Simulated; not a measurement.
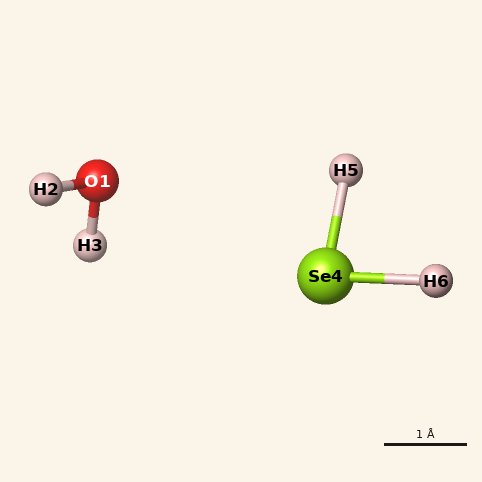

The picture comes from a calculation with the program.

The atoms are numbered. Geometry: a pair of rigid molecules at a changed separation.

List the bonds and their lengths.

```
  bond  length (Å)   order
 O1–H2       0.960  single
 O1–H3       0.960  single
Se4–H5       1.463  single
Se4–H6       1.470  single
```

Time and hardware: the PBE-D4/def2-TZVPPD run behind this (6 atoms in its input) took 1.6 s of wall time on 2 threads of Arm Neoverse V1. The host was shared with other jobs. The program was a development build.
